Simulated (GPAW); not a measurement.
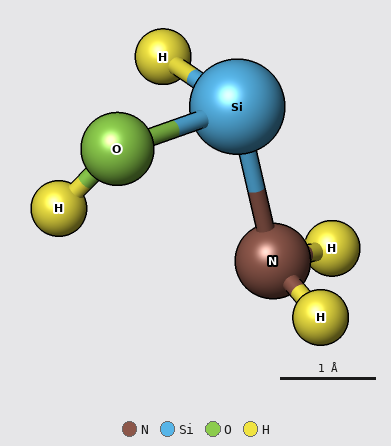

Figure 1. The input geometry (ball-and-stick view, seen at a tilt). Bond lengths as drawn: H–N 1.02 Å, H–O 0.96 Å, H–Si 1.55 Å, N–Si 1.83 Å and O–Si 1.70 Å.

# SiNH4O (charge −1): property calculation

- system: SiNH4O, charge −1, SMILES N[SiH-]O
- method: PBE/real-space grid, RKS, scalar-relativistic datasets (GPAW 26.7.0)

The geometry comes from this level: GFN2-xTB.

**Log**
```
__  _  _
 | _ |_)|_||  |
 |__||  | ||/\| - 26.7.0

units:  Angstrom and eV
cores:  1
OpenMP: False

Versions:
  Python: 3.12.14
  ASE:    3.29.0
  Numpy:  2.5.5
  Scipy:  1.18.1
  Libxc:  7.0.0

Input parameters:
  mode=FD(),
  charge=-1,
  h=0.18,
  maxiter=150,
  xc=XC(name='PBE')

Diagonalizing LCAO Hamiltonian
Converting LCAO to fd mode
         .-----------------------------------.
        /|                                   |
       / |                                   |
      /  |                                   |
     /   |                                   |
    /    |                                   |
   /     |                                   |
  /      |                                   |
 *       |                                   |
 |       |                                   |
 |       |                                   |
 |       |             H Si                  |
 |       |         H                         |
 |       |           N     O                 |
 |       |           H    H                  |
 |       |                                   |
 |       |                                   |
 |       .-----------------------------------.
 |      /                                   /
 |     /                                   /
 |    /                                   /
 |   /                                   /
 |  /                                   /
 | /                                   /
 |/                                   /
 *-----------------------------------*

Atoms  # Å, Bohr magnetons
|   | symbol |        x |        y |        z |    initial magnetic moments |
|---|--------|----------|----------|----------|-----------------------------|
| 0 |      N | 6.397040 | 6.656530 | 6.391260 | ( 0.0000,  0.0000,  0.0000) |
| 1 |     Si | 7.745440 | 7.201200 | 7.509870 | ( 0.0000,  0.0000,  0.0000) |
| 2 |      O | 9.062780 | 6.394630 | 6.806330 | ( 0.0000,  0.0000,  0.0000) |
| 3 |      H | 6.455820 | 7.141990 | 5.500000 | ( 0.0000,  0.0000,  0.0000) |
| 4 |      H | 5.500000 | 6.915930 | 6.790620 | ( 0.0000,  0.0000,  0.0000) |
| 5 |      H | 7.344630 | 6.223110 | 8.649290 | ( 0.0000,  0.0000,  0.0000) |
| 6 |      H | 8.855330 | 5.500000 | 6.521100 | ( 0.0000,  0.0000,  0.0000) |

Unit cell  # Å
| periodic |         x |         y |         z |   lengths |    angles |
|----------|-----------|-----------|-----------|-----------|-----------|
|       no | 14.562780 |  0.000000 |  0.000000 | 14.562780 | 90.000000 |
|       no |  0.000000 | 12.701200 |  0.000000 | 12.701200 | 90.000000 |
|       no |  0.000000 |  0.000000 | 14.149290 | 14.149290 | 90.000000 |

Number of symmetries: 1
Symmetry operations  # r_c * U_cc + t_c -> r_c
|   | kind |            matrix            |
|---|------|------------------------------|
| 0 |  E   |  1, 0, 0,  0, 1, 0,  0, 0, 1 |

BZ-sampling:
  Number of BZ points: 1
  Number of IBZ points: 1

  Monkhorst-Pack size: [1, 1, 1]
  Monkhorst-Pack shift: [0, 0, 0]

K-points  # in reciprocal-cell coordinates
|   |                                coordinates |     weight |
|---|--------------------------------------------|------------|
| 0 | (  0.00000000,   0.00000000,   0.00000000) | 1.00000000 |

Uniform wave function grid shape: (np.int64(79), np.int64(71), np.int64(79))
Spin-components: 1 (collinear spins)
Bands:           16
Projectors:      27
Spin-degeneracy: 2
Datatype:        float64

  Storage: CPU
  Wave functions: 56_718_208 bytes (56_718_208 per core)

Parallelization:
  kpt:    1
  domain: 1
  band:   1

Density:
  Valence electrons: 19.0
  Components: 1
  Grid points: [80 72 80]
  Charge: -1.0  # |e|

Potential:
  Grid points: [80 72 80]

species:
  N:
    name:    Nitrogen
    Z:       7.0
    valence: 5
    core:    2
    charge:  0.0  # [|e|]
    file:    N.PBE.gz
    compensation charges:
      type: gauss
      rc: 0.18  # [Å]
      lmax: 2
    cutoffs:
      filter: 1.11  # [Å]
      core: 0.96  # [Å]
    projectors
    | kind |    occ | energy [eV] | rcut [Å] |
    |------|--------|-------------|----------|
    |   2s |  2.000 |     -18.583 |    0.603 |
    |   2p |  3.000 |      -7.089 |    0.529 |
    |    s |        |       8.629 |    0.603 |
    |    p |        |      20.123 |    0.529 |
    |    d |        |       0.000 |    0.577 |

    Using partial waves for N as LCAO basis

  Si:
    name:    Silicon
    Z:       14.0
    valence: 4
    core:    10
    charge:  0.0  # [|e|]
    file:    Si.PBE.gz
    compensation charges:
      type: gauss
      rc: 0.33  # [Å]
      lmax: 2
    cutoffs:
      filter: 1.86  # [Å]
      core: 2.06  # [Å]
    projectors
    | kind |    occ | energy [eV] | rcut [Å] |
    |------|--------|-------------|----------|
    |   3s |  2.000 |     -10.812 |    1.058 |
    |   3p |  2.000 |      -4.081 |    1.058 |
    |    s |        |      16.399 |    1.058 |
    |    p |        |      23.130 |    1.058 |
    |    d |        |       0.000 |    1.058 |

    Using partial waves for Si as LCAO basis

  O:
    name:    Oxygen
    Z:       8.0
    valence: 6
    core:    2
    charge:  0.0  # [|e|]
    file:    O.PBE.gz
    compensation charges:
      type: gauss
      rc: 0.21  # [Å]
      lmax: 2
    cutoffs:
      filter: 1.17  # [Å]
      core: 0.83  # [Å]
    projectors
    | kind |    occ | energy [eV] | rcut [Å] |
    |------|--------|-------------|----------|
    |   2s |  2.000 |     -23.961 |    0.688 |
    |   2p |  4.000 |      -9.029 |    0.598 |
    |    s |        |       3.251 |    0.688 |
    |    p |        |      18.182 |    0.598 |
    |    d |        |       0.000 |    0.619 |

    Using partial waves for O as LCAO basis

  H:
    name:    Hydrogen
    Z:       1.0
    valence: 1
    core:    0
    charge:  0.0  # [|e|]
    file:    H.PBE.gz
    compensation charges:
      type: gauss
      rc: 0.15  # [Å]
      lmax: 2
    cutoffs:
      filter: 0.85  # [Å]
      core: 0.53  # [Å]
    projectors
    | kind |    occ | energy [eV] | rcut [Å] |
    |------|--------|-------------|----------|
    |   1s |  1.000 |      -6.494 |    0.476 |
    |    s |        |      20.717 |    0.476 |
    |    p |        |       0.000 |    0.476 |

    Using partial waves for H as LCAO basis

Reference energy: -11458.878705  # eV

eigensolver:
  PPCG
  Converge bands: occupied
  niter=2

density mixing:
  MSR1-Mixer
  Pratt-step length: 0.05
  Maximum mixing coefficient: 0.75
  Old densities: 10
  SVD Regularization: 0.005
  Good broyden scale: 1.0
  Trust region scale: 1.0
  Backstep threshold: 4.0
  History deletion threshold: 6.0
  Fourier metric: weight=20.0, sigma=0.015

occupation numbers:
  # Zero width

FastPoissonSolver using
    Stencil: 6*3+1=19 point O(h^6) finite-difference Laplacian
    FFT axes: []
    FST axes: [np.int64(1), np.int64(0), np.int64(2)]

xc functional:
  name: PBE with 2 nearest neighbor stencil
interpolation: tri-quintic # 5. degree polynomial

Initialization done in: 16.994 s

convergence criteria:
- Maximum [total energy] change in last 3 cyles: 0.0005 eV / valence electron
- Maximum integral of absolute [dens]ity change: 0.0001 electrons / valence electron
- Maximum integral of absolute [eigenst]ate change: 4e-08 eV^2 / valence electron
maximum number of iterations: 150

SCF iterations
|iter     |     time |      energy | eigst |  dens |
|---------|----------|-------------|-------|-------|
|iter:   1| 00:00:23 |  -37.639783 | +1.15 |       |
|iter:   2| 00:00:32 |  -37.354742 | -0.02 | -0.70 |
|iter:   3| 00:00:40 |  -36.071092 | +0.53 | -0.74 |
|iter:   4| 00:00:49 |  -36.101501 | -0.29 | -1.29 |
|iter:   5| 00:00:57 |  -36.109548 | -1.05 | -1.64 |
|iter:   6| 00:01:05 |  -36.112582 | -1.59 | -2.19 |
|iter:   7| 00:01:14 |  -36.113668c| -2.05 | -2.57 |
|iter:   8| 00:01:22 |  -36.114147c| -2.38 | -3.04 |
|iter:   9| 00:01:31 |  -36.114359c| -2.74 | -3.27 |
|iter:  10| 00:01:40 |  -36.114450c| -3.09 | -3.66 |
|iter:  11| 00:01:49 |  -36.114494c| -3.36 | -3.87 |
|iter:  12| 00:01:58 |  -36.114518c| -3.70 | -4.08c|
|iter:  13| 00:02:07 |  -36.114525c| -3.99 | -4.10c|
|iter:  14| 00:02:17 |  -36.114532c| -4.33 | -4.44c|
|iter:  15| 00:02:25 |  -36.114532c| -4.54 | -4.21c|
|iter:  16| 00:02:34 |  -36.114534c| -4.92 | -4.45c|
|iter:  17| 00:02:42 |  -36.114535c| -5.20 | -4.82c|
|iter:  18| 00:02:51 |  -36.114535c| -5.44 | -4.77c|
|iter:  19| 00:02:59 |  -36.114535c| -5.78 | -5.10c|
|iter:  20| 00:03:08 |  -36.114535c| -6.03 | -5.43c|
|iter:  21| 00:03:16 |  -36.114535c| -6.32 | -5.54c|
|iter:  22| 00:03:25 |  -36.114535c| -6.59 | -5.69c|
|iter:  23| 00:03:33 |  -36.114535c| -6.92 | -5.81c|
|iter:  24| 00:03:41 |  -36.114535c| -7.18 | -5.90c|
|iter:  25| 00:03:50 |  -36.114535c| -7.44c| -6.02c|

Converged in 25 steps
SCF loop duration: 212.419 s (8.497 s/step)
Energy contributions relative to reference atoms: (reference = -11458.878705)

Energy contributions:
  Kinetic:          41.785235
  Coulomb:         -40.892069
  Zero:              0.844361
  External:          0.000000
  Xc:              -37.852061
  Entropy:           0.000000
  Spinorbit:         0.000000
  ----------------------------
  Free energy:     -36.114535
  Extrapolated:    -36.114535

dipole moment: (-8.008419, -7.263051, -7.474351)  # |e|*Ang

Fermi level: 1.970
Eigenvalues  # (at kpt = [0.000, 0.000, 0.000])
| band index |      eig [eV] | occ [0-2] |
|------------|---------------|-----------|
|          0 |       -19.329 |     2.000 |
|        ... |               |           |
|          2 |        -7.730 |     2.000 |
|          3 |        -6.653 |     2.000 |
|          4 |        -5.833 |     2.000 |
|          5 |        -3.387 |     2.000 |
|          6 |        -2.874 |     2.000 |
|          7 |        -1.948 |     2.000 |
|          8 |        -1.524 |     2.000 |
|          9 |         1.339 |     2.000 |
|         10 |         2.601 |     0.000 |
|         11 |         2.895 |     0.000 |
|         12 |         3.097 |     0.000 |
|         13 |         3.328 |     0.000 |
|         14 |         3.591 |     0.000 |
|         15 |         3.630 |     0.000 |

Gap: 1.263 eV
Transition (v -> c):
  (s=0, k=0, n=9, [0.00, 0.00, 0.00]) -> (s=0, k=0, n=10, [0.00, 0.00, 0.00])
No difference between direct/indirect transitions
vacuum-level: 0.000  # V
Energy = -36.11454 eV

Forces  # eV/Ang
|        x |        y |        z |
|----------|----------|----------|
|  0.04759 | -0.41341 | -0.21288 |  # N    0
| -0.35849 |  0.98388 |  0.56666 |  # Si   1
|  1.04588 |  0.10639 | -0.31138 |  # O    2
| -0.03183 |  0.21939 | -0.15083 |  # H    3
| -0.38151 |  0.00270 |  0.10418 |  # H    4
| -0.16040 | -0.16987 |  0.23232 |  # H    5
| -0.21832 | -0.69423 | -0.19228 |  # H    6

Force computation time: 0.309  # s
Forces (eV/Ang)
N     0.0476   -0.4134   -0.2129
Si   -0.3585    0.9839    0.5667
O     1.0459    0.1064   -0.3114
H    -0.0318    0.2194   -0.1508
H    -0.3815    0.0027    0.1042
H    -0.1604   -0.1699    0.2323
H    -0.2183   -0.6942   -0.1923
HOMO: 1.339 eV
LUMO = 2.601 eV
Gap = 1.263 eV
```

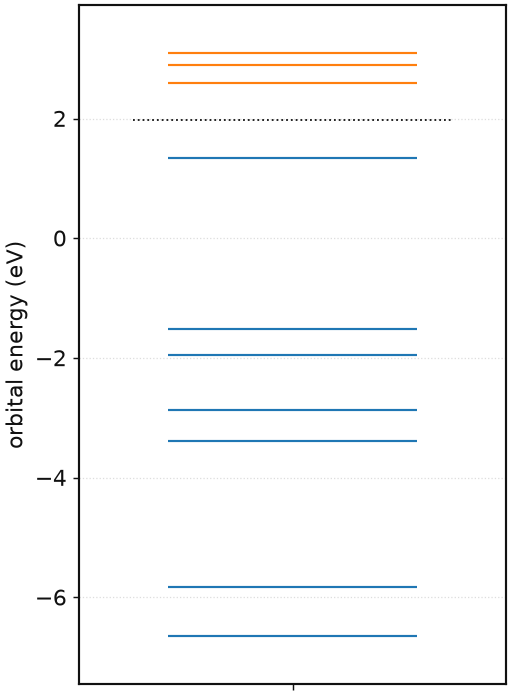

Figure 2. Orbital energies near the frontier; the dotted line parts filled from empty levels, and levels within 0.02 eV of each other stand side by side. Highest filled 1.34 eV, lowest empty 2.60 eV, 1.26 eV apart.

This output came from the following input.

**The input (H4NOSi_sp.py)**
```python
from ase import Atoms
from gpaw import GPAW

# Geometry
atoms = Atoms(['N', 'Si', 'O', 'H', 'H', 'H', 'H'],
    positions=[[ -0.940250,   0.080330,  -0.489950],
               [  0.408150,   0.625000,   0.628660],
               [  1.725490,  -0.181570,  -0.074880],
               [ -0.881470,   0.565790,  -1.381210],
               [ -1.837290,   0.339730,  -0.090590],
               [  0.007340,  -0.353090,   1.768080],
               [  1.518040,  -1.076200,  -0.360110]])
atoms.center(vacuum=5.5)

# Ground state
dft = GPAW(mode='fd', h=0.18, xc='PBE', charge=-1, maxiter=150, txt='-')
atoms.calc = dft

energy = atoms.get_potential_energy()
print(f'Energy = {energy:.5f} eV')
forces = atoms.get_forces()
print('Forces (eV/Ang)')
for symbol, f in zip(atoms.symbols, forces):
    print(f'{symbol:2} {f[0]:9.4f} {f[1]:9.4f} {f[2]:9.4f}')
homo, lumo = dft.get_homo_lumo()
print(f'HOMO: {homo:.3f} eV')
print(f'LUMO = {lumo:.3f} eV')
print(f'Gap = {lumo - homo:.3f} eV')
```

Run as:
```bash
python H4NOSi_sp.py > H4NOSi_sp.log
```

**Summary**

| quantity | value |
| --- | --- |
| outcome | converged |
| energy relative to the program's reference atoms | −36.1145 eV |
| largest force | 1.191 eV/Å |
| HOMO | 1.34 eV |
| LUMO | 2.60 eV |
| hardware | 1 thread of Intel Xeon @ 2.50GHz (Skylake/Cascade Lake), 189 GiB of memory available, shared host |
| wall time | 3.9 min |
| peak memory | 1.2 GiB |

Further notes kept with the run: highest occupied level above vacuum.
